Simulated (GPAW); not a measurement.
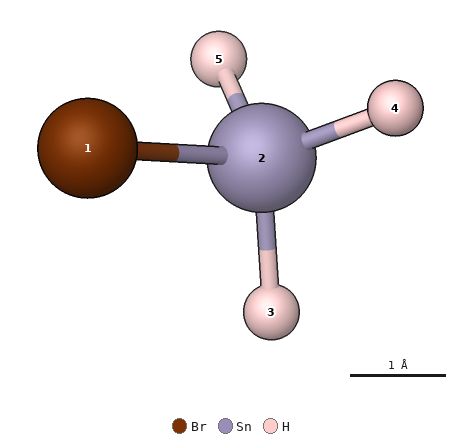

The input geometry (ball-and-stick view, seen at a tilt; atoms are numbered from 1 in the order of the input). Sticks mark near contacts.

**Property calculation of SnH3Br**

- system: SnH3Br, SMILES [Br][SnH3]
- method: LDA (PW92)/real-space grid, RKS, scalar-relativistic datasets (GPAW 26.7.0)

The geometry comes from this level: PBE0-D4/def2-TZVP.

Input (molecule_sp.py)
```python
import numpy as np
from ase import Atoms
from ase.units import Debye
from gpaw import GPAW

atoms = Atoms(['Br', 'Sn', 'H', 'H', 'H'],
    positions=[[ -2.104000,   0.203300,   0.802400],
               [  0.203900,  -0.034700,  -0.082600],
               [  0.154800,   0.490800,  -1.698800],
               [  0.601200,  -1.682500,   0.049900],
               [  1.193900,   0.949400,   0.887800]])
atoms.center(vacuum=4.5)

calc = GPAW(mode='fd', maxiter=100, xc='LDA', h=0.2, txt='-')
atoms.calc = calc

energy = atoms.get_potential_energy()
print(f'Energy: {energy:.5f} eV')
forces = atoms.get_forces()
print('Forces (eV/Ang)')
for symbol, f in zip(atoms.symbols, forces):
    print(f'{symbol:2} {f[0]:9.4f} {f[1]:9.4f} {f[2]:9.4f}')
dipole = atoms.get_dipole_moment() / Debye
print(f'Dipole: {np.linalg.norm(dipole):.3f} D')
homo, lumo = calc.get_homo_lumo()
print(f'HOMO = {homo:.3f} eV')
print(f'LUMO                    {lumo:.3f} eV')
print(f'Gap                     {lumo - homo:.3f} eV')
```

Machine: 1 thread of AMD EPYC (Zen 3), 189 GiB of memory available, shared host.

Launch command:
```bash
python molecule_sp.py
```

What the program printed
```
__  _  _
 | _ |_)|_||  |
 |__||  | ||/\| - 26.7.0

units:  Angstrom and eV
cores:  1
OpenMP: False

Versions:
  Python: 3.12.14
  ASE:    3.29.0
  Numpy:  2.5.5
  Scipy:  1.18.1
  Libxc:  7.0.0

Input parameters:
  mode=FD(),
  h=0.2,
  maxiter=100,
  xc=XC(name='LDA')

Diagonalizing LCAO Hamiltonian
Converting LCAO to fd mode
        .-----------------------------.
       /|                             |
      / |                             |
     /  |                             |
    /   |                             |
   /    |                             |
  /     |                             |
 *      |                             |
 |      |               H             |
 |      |       Br                    |
 |      |            Sn               |
 |      |            H                |
 |      |             H               |
 |      |                             |
 |      .-----------------------------.
 |     /                             /
 |    /                             /
 |   /                             /
 |  /                             /
 | /                             /
 |/                             /
 *-----------------------------*

Atoms  # Å, Bohr magnetons
|   | symbol |        x |        y |        z |    initial magnetic moments |
|---|--------|----------|----------|----------|-----------------------------|
| 0 |     Br | 4.500000 | 6.385800 | 7.001200 | ( 0.0000,  0.0000,  0.0000) |
| 1 |     Sn | 6.807900 | 6.147800 | 6.116200 | ( 0.0000,  0.0000,  0.0000) |
| 2 |      H | 6.758800 | 6.673300 | 4.500000 | ( 0.0000,  0.0000,  0.0000) |
| 3 |      H | 7.205200 | 4.500000 | 6.248700 | ( 0.0000,  0.0000,  0.0000) |
| 4 |      H | 7.797900 | 7.131900 | 7.086600 | ( 0.0000,  0.0000,  0.0000) |

Unit cell  # Å
| periodic |         x |         y |         z |   lengths |    angles |
|----------|-----------|-----------|-----------|-----------|-----------|
|       no | 12.297900 |  0.000000 |  0.000000 | 12.297900 | 90.000000 |
|       no |  0.000000 | 11.631900 |  0.000000 | 11.631900 | 90.000000 |
|       no |  0.000000 |  0.000000 | 11.586600 | 11.586600 | 90.000000 |

Number of symmetries: 1
Symmetry operations  # r_c * U_cc + t_c -> r_c
|   | kind |            matrix            |
|---|------|------------------------------|
| 0 |  E   |  1, 0, 0,  0, 1, 0,  0, 0, 1 |

BZ-sampling:
  Number of BZ points: 1
  Number of IBZ points: 1

  Monkhorst-Pack size: [1, 1, 1]
  Monkhorst-Pack shift: [0, 0, 0]

K-points  # in reciprocal-cell coordinates
|   |                                coordinates |     weight |
|---|--------------------------------------------|------------|
| 0 | (  0.00000000,   0.00000000,   0.00000000) | 1.00000000 |

Uniform wave function grid shape: (np.int64(59), np.int64(59), np.int64(55))
Spin-components: 1 (collinear spins)
Bands:           16
Projectors:      20
Spin-degeneracy: 2
Datatype:        float64

  Storage: CPU
  Wave functions: 24_506_240 bytes (24_506_240 per core)

Parallelization:
  kpt:    1
  domain: 1
  band:   1

Density:
  Valence electrons: 24.0
  Components: 1
  Grid points: [60 60 56]
  Charge: 0.0  # |e|

Potential:
  Grid points: [60 60 56]

species:
  Br:
    name:    Bromine
    Z:       35.0
    valence: 7
    core:    28
    charge:  0.0  # [|e|]
    file:    Br.LDA.gz
    compensation charges:
      type: gauss
      rc: 0.35  # [Å]
      lmax: 2
    cutoffs:
      filter: 1.98  # [Å]
      core: 2.38  # [Å]
    projectors
    | kind |    occ | energy [eV] | rcut [Å] |
    |------|--------|-------------|----------|
    |   4s |  2.000 |     -20.306 |    1.111 |
    |   4p |  5.000 |      -8.003 |    1.111 |
    |    s |        |       6.906 |    1.111 |
    |    p |        |      19.208 |    1.111 |
    |    d |        |       0.000 |    1.111 |

    Using partial waves for Br as LCAO basis

  Sn:
    name:    Tin
    Z:       50.0
    valence: 14
    core:    36
    charge:  0.0  # [|e|]
    file:    Sn.LDA.gz
    compensation charges:
      type: gauss
      rc: 0.38  # [Å]
      lmax: 2
    cutoffs:
      filter: 2.23  # [Å]
      core: 2.35  # [Å]
    projectors
    | kind |    occ | energy [eV] | rcut [Å] |
    |------|--------|-------------|----------|
    |   5s |  2.000 |     -10.799 |    1.201 |
    |   5p |  2.000 |      -3.869 |    1.270 |
    |   4d | 10.000 |     -25.910 |    1.185 |
    |    s |        |      16.413 |    1.201 |
    |    p |        |      23.342 |    1.270 |
    |    d |        |       1.302 |    1.185 |

    Using partial waves for Sn as LCAO basis

  H:
    name:    Hydrogen
    Z:       1.0
    valence: 1
    core:    0
    charge:  0.0  # [|e|]
    file:    H.LDA.gz
    compensation charges:
      type: gauss
      rc: 0.15  # [Å]
      lmax: 2
    cutoffs:
      filter: 0.85  # [Å]
      core: 0.53  # [Å]
    projectors
    | kind |    occ | energy [eV] | rcut [Å] |
    |------|--------|-------------|----------|
    |   1s |  1.000 |      -6.353 |    0.476 |
    |    s |        |      20.858 |    0.476 |
    |    p |        |       0.000 |    0.476 |

    Using partial waves for H as LCAO basis

Reference energy: -238714.518074  # eV

eigensolver:
  PPCG
  Converge bands: occupied
  niter=2

density mixing:
  MSR1-Mixer
  Pratt-step length: 0.05
  Maximum mixing coefficient: 0.75
  Old densities: 10
  SVD Regularization: 0.005
  Good broyden scale: 1.0
  Trust region scale: 1.0
  Backstep threshold: 4.0
  History deletion threshold: 6.0
  Fourier metric: weight=20.0, sigma=0.015

occupation numbers:
  # Zero width

FastPoissonSolver using
    Stencil: 6*3+1=19 point O(h^6) finite-difference Laplacian
    FFT axes: []
    FST axes: [np.int64(2), np.int64(0), np.int64(1)]

xc functional:
  name: None
interpolation: tri-quintic # 5. degree polynomial

Initialization done in: 3.818 s

convergence criteria:
- Maximum [total energy] change in last 3 cyles: 0.0005 eV / valence electron
- Maximum integral of absolute [dens]ity change: 0.0001 electrons / valence electron
- Maximum integral of absolute [eigenst]ate change: 4e-08 eV^2 / valence electron
maximum number of iterations: 100

SCF iterations
|iter     |     time |      energy | eigst |  dens |
|---------|----------|-------------|-------|-------|
|iter:   1| 00:00:05 |  -17.393750 | +0.61 |       |
|iter:   2| 00:00:08 |  -17.320542 | -0.64 | -0.98 |
|iter:   3| 00:00:09 |  -16.552729 | -0.44 | -1.01 |
|iter:   4| 00:00:11 |  -16.528632 | -0.83 | -1.61 |
|iter:   5| 00:00:13 |  -16.528831 | -2.00 | -2.01 |
|iter:   6| 00:00:16 |  -16.529619c| -2.90 | -2.34 |
|iter:   7| 00:00:18 |  -16.529702c| -3.75 | -2.93 |
|iter:   8| 00:00:20 |  -16.529706c| -4.53 | -3.66 |
|iter:   9| 00:00:23 |  -16.529707c| -5.14 | -4.27c|
|iter:  10| 00:00:25 |  -16.529708c| -5.73 | -4.69c|
|iter:  11| 00:00:28 |  -16.529708c| -6.24 | -5.20c|
|iter:  12| 00:00:30 |  -16.529708c| -6.80 | -5.53c|
|iter:  13| 00:00:32 |  -16.529708c| -7.29 | -5.76c|
|iter:  14| 00:00:34 |  -16.529708c| -7.61c| -6.39c|

Converged in 14 steps
SCF loop duration: 30.282 s (2.163 s/step)
Energy contributions relative to reference atoms: (reference = -238714.518074)

Energy contributions:
  Kinetic:          19.871021
  Coulomb:         -21.979734
  Zero:             -0.025923
  External:          0.000000
  Xc:              -14.395072
  Entropy:           0.000000
  Spinorbit:         0.000000
  ----------------------------
  Free energy:     -16.529708
  Extrapolated:    -16.529708

dipole moment: (0.446346, -0.045794, -0.171259)  # |e|*Ang

Fermi level: -4.638
Eigenvalues  # (at kpt = [0.000, 0.000, 0.000])
| band index |      eig [eV] | occ [0-2] |
|------------|---------------|-----------|
|          0 |       -26.558 |     2.000 |
|        ... |               |           |
|          4 |       -26.347 |     2.000 |
|          5 |       -19.686 |     2.000 |
|          6 |       -13.422 |     2.000 |
|          7 |        -8.755 |     2.000 |
|          8 |        -8.755 |     2.000 |
|          9 |        -8.660 |     2.000 |
|         10 |        -7.032 |     2.000 |
|         11 |        -7.031 |     2.000 |
|         12 |        -2.244 |     0.000 |
|         13 |        -1.255 |     0.000 |
|         14 |        -0.392 |     0.000 |
|         15 |        -0.372 |     0.000 |

Gap: 4.787 eV
Transition (v -> c):
  (s=0, k=0, n=11, [0.00, 0.00, 0.00]) -> (s=0, k=0, n=12, [0.00, 0.00, 0.00])
No difference between direct/indirect transitions
vacuum-level: 0.000  # V
Energy: -16.52971 eV

Forces  # eV/Ang
|        x |        y |        z |
|----------|----------|----------|
|  0.18906 | -0.00457 | -0.09596 |  # Br   0
| -0.11845 |  0.02677 |  0.03002 |  # Sn   1
| -0.03322 | -0.00353 |  0.00854 |  # H    2
| -0.01905 |  0.00912 |  0.02698 |  # H    3
| -0.02923 | -0.01310 |  0.01591 |  # H    4

Force computation time: 0.173  # s
Forces (eV/Ang)
Br    0.1891   -0.0046   -0.0960
Sn   -0.1184    0.0268    0.0300
H    -0.0332   -0.0035    0.0085
H    -0.0191    0.0091    0.0270
H    -0.0292   -0.0131    0.0159
Dipole: 2.307 D
HOMO = -7.031 eV
LUMO                    -2.244 eV
Gap                     4.787 eV
```

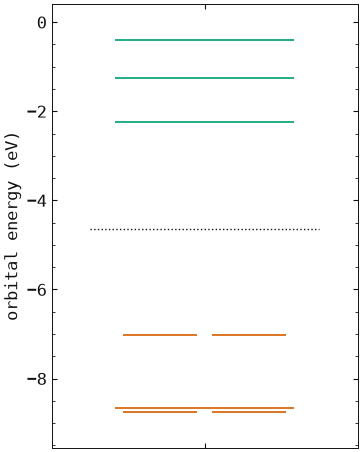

Orbital energies near the frontier; the dotted line parts filled from empty levels, and levels within 0.02 eV of each other stand side by side. Highest filled −7.03 eV, lowest empty −2.24 eV, 4.79 eV apart.

Key numbers

```json
{"quantity": "outcome", "value": "converged"}
{"quantity": "energy relative to the program's reference atoms", "value": "−16.5297 eV"}
{"quantity": "largest force", "value": "0.212 eV/Å"}
{"quantity": "HOMO", "value": "−7.03 eV"}
{"quantity": "LUMO", "value": "−2.24 eV"}
{"quantity": "dipole moment", "value": "2.31 D"}
{"quantity": "wall time", "value": "36 s"}
{"quantity": "peak memory", "value": "0.56 GiB"}
```
